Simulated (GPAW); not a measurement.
**MnGa7N8 (GaN32 Mn2 d6p09): parallel and opposed starts**

A self-consistent run ends on one state, which hangs on the start. Several orders of MnGa7N8 (GaN32 Mn2 d6p09) are started in GPAW and their energies compared.

Calculated with GPAW 26.7.0; PBE; plane waves with GPAW's PAW setups, scalar-relativistic.

**1. Set-up**

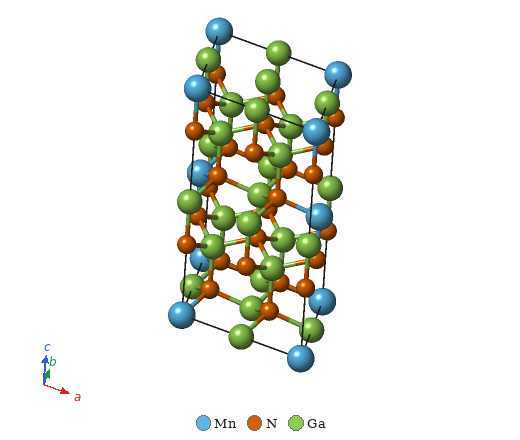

The cell as given, slightly off an axis (manganese blue, nitrogen orange, gallium green). Bonds to atoms that aren't drawn are left out. Some periodic images of atoms are drawn too.

The cell is a made-up one and need not be a known phase.

**2. Start 1: ferro ++**

Parallel moments need no larger cell; this start tests for a ferromagnetic state only.

Input file order1.py:

```python
import json
import numpy as np
from ase import Atoms
from ase.parallel import paropen, parprint
from gpaw import GPAW

atoms = Atoms(['Mn', 'N', 'Ga', 'N', 'Ga', 'N', 'Ga', 'N', 'Ga', 'N', 'Ga', 'N', 'Mn', 'N', 'Ga', 'N', 'Ga', 'N', 'Ga', 'N', 'Ga', 'N', 'Ga', 'N', 'Ga', 'N', 'Ga', 'N', 'Ga', 'N', 'Ga', 'N'],
    cell=[[6.378, 0.0, 0.0],
         [-3.189, 5.52351, 0.0],
         [0.0, 0.0, 10.37]],
    scaled_positions=[[0.0, 0.0, 0.0],
         [0.166667, 0.333333, 0.0615],
         [0.166667, 0.333333, 0.25],
         [0.0, 0.0, 0.3115],
         [0.0, 0.0, 0.5],
         [0.166667, 0.333333, 0.5615],
         [0.166667, 0.333333, 0.75],
         [0.0, 0.0, 0.8115],
         [0.0, 0.5, 0.0],
         [0.166667, 0.833333, 0.0615],
         [0.166667, 0.833333, 0.25],
         [0.0, 0.5, 0.3115],
         [0.0, 0.5, 0.5],
         [0.166667, 0.833333, 0.5615],
         [0.166667, 0.833333, 0.75],
         [0.0, 0.5, 0.8115],
         [0.5, 0.0, 0.0],
         [0.666667, 0.333333, 0.0615],
         [0.666667, 0.333333, 0.25],
         [0.5, 0.0, 0.3115],
         [0.5, 0.0, 0.5],
         [0.666667, 0.333333, 0.5615],
         [0.666667, 0.333333, 0.75],
         [0.5, 0.0, 0.8115],
         [0.5, 0.5, 0.0],
         [0.666667, 0.833333, 0.0615],
         [0.666667, 0.833333, 0.25],
         [0.5, 0.5, 0.3115],
         [0.5, 0.5, 0.5],
         [0.666667, 0.833333, 0.5615],
         [0.666667, 0.833333, 0.75],
         [0.5, 0.5, 0.8115]],
    pbc=True,
    magmoms=[4.5, 0.0, 0.0, 0.0, 0.0, 0.0, 0.0, 0.0, 0.0, 0.0, 0.0, 0.0, 4.5, 0.0, 0.0, 0.0, 0.0, 0.0, 0.0, 0.0, 0.0, 0.0, 0.0, 0.0, 0.0, 0.0, 0.0, 0.0, 0.0, 0.0, 0.0, 0.0])
atoms.calc = GPAW(mode={'name': 'pw', 'ecut': 600},
    xc='PBE',
    kpts={'size': (5, 5, 3), 'gamma': True},
    occupations={'name': 'fermi-dirac', 'width': 0.05},
    convergence={'density': 1e-05, 'energy': 1e-05},
    maxiter=200,
    mixer={'name': 'pulay', 'beta': 0.05, 'nmaxold': 6, 'weight': 50},
    symmetry={'tolerance': 1e-4},
    txt='order1.txt')
e = atoms.get_potential_energy(force_consistent=True)
res = {'free_energy': e, 'energy_sigma0': atoms.get_potential_energy(), 'fermi_energy': atoms.calc.get_fermi_level()}
res['moments'] = atoms.get_magnetic_moments().tolist()
res['total'] = atoms.get_magnetic_moment()
parprint('site moments (muB):', np.round(res['moments'], 3))
parprint(f"total moment: {res['total']:.3f} muB")
parprint(f'free energy: {e:.6f} eV')
atoms.calc.write('order1.gpw')
with paropen('results.json', 'w') as f:
    json.dump(res, f)
```

On the command line:

```
$ OMP_NUM_THREADS=1 mpirun -n 4 gpaw python order1.py > order1.log
```

The log of the run:

```text
site moments (muB): [3.428e+00 4.000e-03 1.800e-02 2.000e-03 2.000e-02 4.000e-03 1.800e-02
 8.000e-03 2.000e-02 4.000e-03 1.800e-02 8.000e-03 3.428e+00 4.000e-03
 1.800e-02 2.000e-03 2.100e-02 3.000e-03 1.000e-02 4.000e-03 2.100e-02
 4.000e-03 9.000e-03 4.000e-03 2.100e-02 4.000e-03 9.000e-03 4.000e-03
 2.100e-02 3.000e-03 1.000e-02 4.000e-03]
total moment: 8.000 muB
free energy: -201.294725 eV

--- order1.txt ---
Input parameters:
  mode=PW(ecut=600),
  convergence={'density': 1e-05, 'energy': 1e-05},
  kpts=MonkhorstPack(size=(5, 5, 3), gamma=True),
  maxiter=200,
  mixer=Pulay(name='pulay', nmaxold=6, beta=0.05, weight=50, sigma=0.015, g_ss=None),
  occupations=Occupations(name='fermi-dirac', width=0.05),
  symmetry=Symmetry(tolerance=0.0001),
  xc=XC(name='PBE')

Diagonalizing LCAO Hamiltonian
Converting LCAO to pw mode

          Ga      Ga
         N       N
           NGa     NGa
          N       N
            N       N
         Mn      Ga
           Ga      Ga
         NGa     NGa
            Ga      Ga
          NN      NN

         Ga N    Ga N
           Mn      Ga

Atoms  # Å, Bohr magnetons
|    | symbol |         x |        y |        z |    initial magnetic moments |
|----|--------|-----------|----------|----------|-----------------------------|
|  0 |     Mn |  0.000000 | 0.000000 | 0.000000 | ( 0.0000,  0.0000,  4.5000) |
|  1 |      N |  0.000003 | 1.841168 | 0.637755 | ( 0.0000,  0.0000,  0.0000) |
|  2 |     Ga |  0.000003 | 1.841168 | 2.592500 | ( 0.0000,  0.0000,  0.0000) |
|  3 |      N |  0.000000 | 0.000000 | 3.230255 | ( 0.0000,  0.0000,  0.0000) |
|  4 |     Ga |  0.000000 | 0.000000 | 5.185000 | ( 0.0000,  0.0000,  0.0000) |
|  5 |      N |  0.000003 | 1.841168 | 5.822755 | ( 0.0000,  0.0000,  0.0000) |
|  6 |     Ga |  0.000003 | 1.841168 | 7.777500 | ( 0.0000,  0.0000,  0.0000) |
|  7 |      N |  0.000000 | 0.000000 | 8.415255 | ( 0.0000,  0.0000,  0.0000) |
|  8 |     Ga | -1.594500 | 2.761755 | 0.000000 | ( 0.0000,  0.0000,  0.0000) |
|  9 |      N | -1.594497 | 4.602923 | 0.637755 | ( 0.0000,  0.0000,  0.0000) |
| 10 |     Ga | -1.594497 | 4.602923 | 2.592500 | ( 0.0000,  0.0000,  0.0000) |
| 11 |      N | -1.594500 | 2.761755 | 3.230255 | ( 0.0000,  0.0000,  0.0000) |
| 12 |     Mn | -1.594500 | 2.761755 | 5.185000 | ( 0.0000,  0.0000,  4.5000) |
| 13 |      N | -1.594497 | 4.602923 | 5.822755 | ( 0.0000,  0.0000,  0.0000) |
| 14 |     Ga | -1.594497 | 4.602923 | 7.777500 | ( 0.0000,  0.0000,  0.0000) |
| 15 |      N | -1.594500 | 2.761755 | 8.415255 | ( 0.0000,  0.0000,  0.0000) |
| 16 |     Ga |  3.189000 | 0.000000 | 0.000000 | ( 0.0000,  0.0000,  0.0000) |
| 17 |      N |  3.189003 | 1.841168 | 0.637755 | ( 0.0000,  0.0000,  0.0000) |
| 18 |     Ga |  3.189003 | 1.841168 | 2.592500 | ( 0.0000,  0.0000,  0.0000) |
| 19 |      N |  3.189000 | 0.000000 | 3.230255 | ( 0.0000,  0.0000,  0.0000) |
| 20 |     Ga |  3.189000 | 0.000000 | 5.185000 | ( 0.0000,  0.0000,  0.0000) |
| 21 |      N |  3.189003 | 1.841168 | 5.822755 | ( 0.0000,  0.0000,  0.0000) |
| 22 |     Ga |  3.189003 | 1.841168 | 7.777500 | ( 0.0000,  0.0000,  0.0000) |
| 23 |      N |  3.189000 | 0.000000 | 8.415255 | ( 0.0000,  0.0000,  0.0000) |
| 24 |     Ga |  1.594500 | 2.761755 | 0.000000 | ( 0.0000,  0.0000,  0.0000) |
| 25 |      N |  1.594503 | 4.602923 | 0.637755 | ( 0.0000,  0.0000,  0.0000) |
| 26 |     Ga |  1.594503 | 4.602923 | 2.592500 | ( 0.0000,  0.0000,  0.0000) |
| 27 |      N |  1.594500 | 2.761755 | 3.230255 | ( 0.0000,  0.0000,  0.0000) |
| 28 |     Ga |  1.594500 | 2.761755 | 5.185000 | ( 0.0000,  0.0000,  0.0000) |
| 29 |      N |  1.594503 | 4.602923 | 5.822755 | ( 0.0000,  0.0000,  0.0000) |
| 30 |     Ga |  1.594503 | 4.602923 | 7.777500 | ( 0.0000,  0.0000,  0.0000) |
| 31 |      N |  1.594500 | 2.761755 | 8.415255 | ( 0.0000,  0.0000,  0.0000) |

Unit cell  # Å
| periodic |         x |        y |         z |   lengths |     angles |
|----------|-----------|----------|-----------|-----------|------------|
|      yes |  6.378000 | 0.000000 |  0.000000 |  6.378000 |  90.000000 |
|      yes | -3.189000 | 5.523510 |  0.000000 |  6.378000 |  90.000000 |
|      yes |  0.000000 | 0.000000 | 10.370000 | 10.370000 | 120.000000 |

Number of symmetries: 2

BZ-sampling:
  Number of BZ points: 75
  Number of IBZ points: 24

  Monkhorst-Pack size: [5, 5, 3]
  Monkhorst-Pack shift: [0, 0, 0]

K-points  # in reciprocal-cell coordinates
|     |                                coordinates |     weight |
|-----|--------------------------------------------|------------|
|   0 | (  0.00000000,   0.00000000,   0.00000000) | 0.01333333 |
|   1 | (  0.00000000,   0.00000000,   0.33333333) | 0.02666667 |
|   2 | (  0.20000000,  -0.40000000,   0.00000000) | 0.02666667 |
|   3 | (  0.20000000,  -0.40000000,   0.33333333) | 0.05333333 |
|   4 | (  0.20000000,  -0.20000000,  -0.33333333) | 0.05333333 |
|   5 | (  0.20000000,  -0.20000000,   0.00000000) | 0.05333333 |
|   6 | (  0.20000000,  -0.20000000,   0.33333333) | 0.05333333 |
|   7 | (  0.20000000,   0.00000000,  -0.33333333) | 0.02666667 |
|   8 | (  0.20000000,   0.00000000,   0.00000000) | 0.02666667 |
|   9 | (  0.20000000,   0.00000000,   0.33333333) | 0.02666667 |
| ... |                                            |            |
|  23 | (  0.40000000,   0.40000000,   0.33333333) | 0.05333333 |

Plane wave coefficients: 12263
Cutoff: 600.0 eV

Spin-components: 2 (collinear spins)
Bands:           101
Projectors:      162
Spin-degeneracy: 1
Datatype:        complex128

Parallelization:
  kpt:    4
  domain: 1
  band:   1

Density:
  Valence electrons: 152.0
  Components: 2
  Grid points: [40 40 60]
  Charge: 0.0  # |e|

Potential:
  Grid points: [40 40 60]

species:
  Mn:
    name:    Manganese
    Z:       25.0
    valence: 15
    core:    10
    charge:  0.0  # [|e|]
    compensation charges:
      type: gauss
      rc: 0.38  # [Å]
      lmax: 2
    cutoffs:
      filter: 2.14  # [Å]
      core: 0.86  # [Å]
    projectors
    | kind |    occ | energy [eV] | rcut [Å] |
    |------|--------|-------------|----------|
    |   3s |  2.000 |     -85.859 |    1.275 |
    |   4s |  2.000 |      -5.106 |    1.275 |
    |   3p |  6.000 |     -54.597 |    1.281 |
    |   4p |  0.000 |      -1.371 |    1.281 |
    |   3d |  5.000 |      -6.771 |    1.138 |
    |    d |        |      20.441 |    1.138 |

    Using partial waves for Mn as LCAO basis

  N:
    name:    Nitrogen
    Z:       7.0
    valence: 5
    core:    2
    charge:  0.0  # [|e|]
    compensation charges:
      type: gauss
      rc: 0.18  # [Å]
      lmax: 2
    cutoffs:
      filter: 1.11  # [Å]
      core: 0.96  # [Å]
    projectors
    | kind |    occ | energy [eV] | rcut [Å] |
    |------|--------|-------------|----------|
    |   2s |  2.000 |     -18.583 |    0.603 |
    |   2p |  3.000 |      -7.089 |    0.529 |
    |    s |        |       8.629 |    0.603 |
    |    p |        |      20.123 |    0.529 |
    |    d |        |       0.000 |    0.577 |

    Using partial waves for N as LCAO basis

  Ga:
    name:    Gallium
    Z:       31.0
    valence: 3
    core:    28
    charge:  0.0  # [|e|]
    compensation charges:
      type: gauss
      rc: 0.37  # [Å]
      lmax: 2
    cutoffs:
      filter: 2.06  # [Å]
      core: 4.17  # [Å]
    projectors
    | kind |    occ | energy [eV] | rcut [Å] |
    |------|--------|-------------|----------|
    |   4s |  2.000 |      -8.945 |    1.164 |
    |   4p |  1.000 |      -2.580 |    1.164 |
    |    s |        |      18.266 |    1.164 |
    |    p |        |      24.631 |    1.164 |
    |    d |        |       0.000 |    1.164 |

    Using partial waves for Ga as LCAO basis

Reference energy: -827121.121619  # eV

eigensolver:
  PPCG
  Converge bands: occupied
  niter=2

density mixing:
  Pulay-Mixer
  Linear mixing parameters: 0.05
  Old densities: 6
  Fourier metric: weight=50, sigma=0.015

occupation numbers:
  Fermi-Dirac:
    width: 0.0500  # eV

poisson solver:
  ecut: 4800.0  # eV

xc functional:
  name: PBE with 2 nearest neighbor stencil

convergence criteria:
- Maximum integral of absolute [dens]ity change: 1e-05 electrons / valence electron
- Maximum [total energy] change in last 3 cyles: 1e-05 eV / valence electron
- Maximum integral of absolute [eigenst]ate change: 4e-08 eV^2 / valence electron
maximum number of iterations: 200

SCF iterations
|iter     |      energy | eigst |  dens |  magmom |
|---------|-------------|-------|-------|---------|
|iter:   1|       0s | -228.499488 | +0.15 |       |  +9.0156|
|iter:   2|      42s | -220.948759 | -1.02 | -0.62 |  +8.9648|
|iter:   3|      84s | -201.744095 | +0.26 | -0.67 |  +8.6518|
|iter:   4|     127s | -202.370062 | -1.07 | -1.10 |  +8.6546|
|iter:   5|     169s | -201.946637 | -1.04 | -1.09 |  +8.5049|
|iter:   6|     211s | -201.964915 | -1.92 | -1.19 |  +8.4411|
|iter:   7|     253s | -201.521219 | -1.09 | -1.24 |  +8.1184|
|iter:   8|     295s | -201.302948 | -1.99 | -1.63 |  +8.0610|
|iter:   9|     339s | -201.269903 | -2.32 | -1.85 |  +8.0139|
|iter:  10|     381s | -201.255219 | -3.14 | -2.05 |  +8.0333|
[... 11 iterations left out ...]
|iter:  22|     888s | -201.261745c| -6.86 | -3.68 |  +7.9982|
|iter:  23|     909s | -201.261745c| -7.61c| -3.76 |  +7.9984|
|iter:  24|     951s | -201.261747c| -7.72c| -3.79 |  +7.9989|
|iter:  25|     993s | -201.261750c| -7.20 | -3.94 |  +7.9999|
|iter:  26|    1014s | -201.261750c| -7.87c| -4.56 |  +7.9999|
|iter:  27|    1034s | -201.261751c| -7.79c| -4.57 |  +7.9999|
|iter:  28|    1055s | -201.261751c| -7.98c| -4.74 |  +8.0000|
|iter:  29|    1075s | -201.261751c| -8.68c| -4.72 |  +8.0000|
|iter:  30|    1096s | -201.261752c| -8.24c| -4.81 |  +8.0000|
|iter:  31|    1116s | -201.261753c| -8.58c| -5.10c|  +8.0000|

Converged in 31 steps
Energy contributions relative to reference atoms: (reference = -827121.121619)

Energy contributions:
  Kinetic:         501.164100
  Coulomb:        -437.301296
  Zero:              1.043037
  External:          0.000000
  Xc:             -266.134620
  Entropy:          -0.065946
  Spinorbit:         0.000000
  ----------------------------
  Free energy:    -201.294725
  Extrapolated:   -201.261753

dipole moment: (-78.153817, -99.551162, -114.188729)  # |e|*Ang

Total magnetic moment: (0.000000, 0.000000, 8.000007)

Local magnetic moments
|        x |        y |        z |
|----------|----------|----------|
| 0.000000 | 0.000000 | 3.427566 |  # Mn   0
| 0.000000 | 0.000000 | 0.003881 |  # N    1
| 0.000000 | 0.000000 | 0.018356 |  # Ga   2
| 0.000000 | 0.000000 | 0.001643 |  # N    3
| 0.000000 | 0.000000 | 0.020026 |  # Ga   4
| 0.000000 | 0.000000 | 0.003881 |  # N    5
| 0.000000 | 0.000000 | 0.018355 |  # Ga   6
| 0.000000 | 0.000000 | 0.008103 |  # N    7
| 0.000000 | 0.000000 | 0.020026 |  # Ga   8
| 0.000000 | 0.000000 | 0.003881 |  # N    9
| 0.000000 | 0.000000 | 0.018356 |  # Ga  10
| 0.000000 | 0.000000 | 0.008103 |  # N   11
| 0.000000 | 0.000000 | 3.427566 |  # Mn  12
| 0.000000 | 0.000000 | 0.003881 |  # N   13
| 0.000000 | 0.000000 | 0.018355 |  # Ga  14
| 0.000000 | 0.000000 | 0.001643 |  # N   15
[...]
| 0.000000 | 0.000000 | 0.009421 |  # Ga  22
| 0.000000 | 0.000000 | 0.003753 |  # N   23
| 0.000000 | 0.000000 | 0.021409 |  # Ga  24
| 0.000000 | 0.000000 | 0.003788 |  # N   25
| 0.000000 | 0.000000 | 0.009421 |  # Ga  26
| 0.000000 | 0.000000 | 0.003753 |  # N   27
| 0.000000 | 0.000000 | 0.021409 |  # Ga  28
| 0.000000 | 0.000000 | 0.003070 |  # N   29
| 0.000000 | 0.000000 | 0.009569 |  # Ga  30
| 0.000000 | 0.000000 | 0.003753 |  # N   31

Fermi level: 7.876
Eigenvalues  # (at kpt = [0.000, 0.000, 0.000])
| band index |      eig [eV] | occ [0-1] |      eig [eV] | occ [0-1] |
|------------|---------------|-----------|---------------|-----------|
|          0 |       -73.581 |     1.000 |       -69.713 |     1.000 |
|        ... |               |           |               |           |
|         67 |         5.714 |     1.000 |         5.857 |     1.000 |
|         68 |         5.735 |     1.000 |         5.868 |     1.000 |
|         69 |         5.787 |     1.000 |         5.988 |     1.000 |
|         70 |         5.860 |     1.000 |         6.062 |     1.000 |
|         71 |         5.986 |     1.000 |         6.105 |     1.000 |
|         72 |         6.173 |     1.000 |         8.614 |     0.000 |
|         73 |         6.231 |     1.000 |         9.118 |     0.000 |
|         74 |         6.405 |     1.000 |         9.170 |     0.000 |
|         75 |         6.496 |     1.000 |         9.208 |     0.000 |
|         76 |         7.164 |     1.000 |         9.268 |     0.000 |
|         77 |         7.986 |     0.100 |         9.454 |     0.000 |
|         78 |         8.065 |     0.022 |         9.796 |     0.000 |
|         79 |         8.141 |     0.005 |         9.853 |     0.000 |
|         80 |         8.198 |     0.002 |         9.931 |     0.000 |
|         81 |         8.202 |     0.001 |        10.024 |     0.000 |
|        ... |               |           |               |           |
|        100 |        13.028 |     0.000 |        13.317 |     0.000 |

No gap
No difference between direct/indirect transitions
```

Run time: 20 min. Hardware: 4 MPI ranks of Arm Neoverse V1, shared host; peak memory 3 GiB; 79 min of CPU time.

Spin moment in the augmentation sphere by element, in μB:

```tsv
element	atoms	mean	spread (r.m.s.)	least	largest
Mn	2	3.43	0.00	3.43	3.43
N	16	0.00	0.00	0.00	0.01
Ga	14	0.02	0.00	0.01	0.02
```

The atoms farthest from the mean of their element:

```tsv
atom	x, y, z (Å)	spin moment in the augmentation sphere (μB)
Ga27	1.59, 4.60, 2.59	0.01
Ga23	3.19, 1.84, 7.78	0.01
Ga19	3.19, 1.84, 2.59	0.01
Ga31	1.59, 4.60, 7.78	0.01
Ga17	3.19, 0.00, 0.00	0.02
Ga21	3.19, 0.00, 5.18	0.02
Ga29	1.59, 2.76, 5.18	0.02
Ga25	1.59, 2.76, 0.00	0.02
```

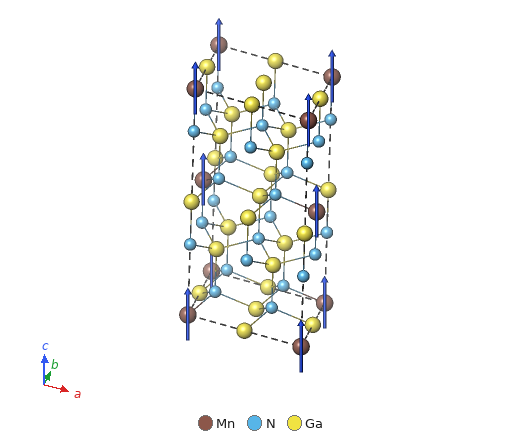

Spin moment in the augmentation sphere as arrows, the longest 3.43 μB. Up and down stand for the sign. Arrows give size and sign along the axis of quantisation, drawn up and down the page. Bonds to atoms that aren't drawn are left out. Some periodic images of atoms are drawn too.

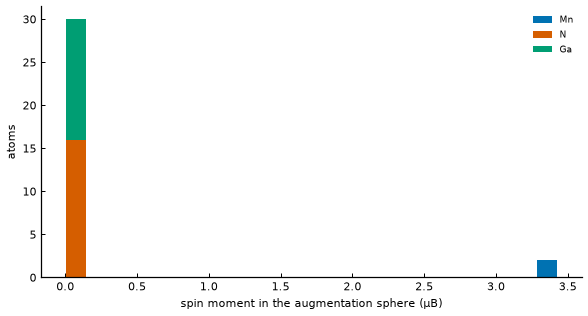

Spin moment in the augmentation sphere as a stacked histogram.

Read from the output:

| Quantity | Value |
| --- | --- |
| magnetization | 8.000 μB |
| final state | ferromagnetic |

After 31 cycles the largest moment stands at 3.43 μB.

(Continued in part 2 of 2.)

[Logs and program files are shortened in this print: banners, set-up blocks, solver, clock and traceback lines can be left out without a mark of their own.]

[Logs are printed without paths, hosts, clocks, repeated set-up lines and the standing remarks that a program may print on its own settings, such as how far it seeks lower states.]

[Hosts, paths, dates, database ids (printed as entryN), source tags and the programs' standing remarks are cut or masked in the printed files.]

[Where a cell is said to come from a database of computed structures, the database is the Materials Project.]
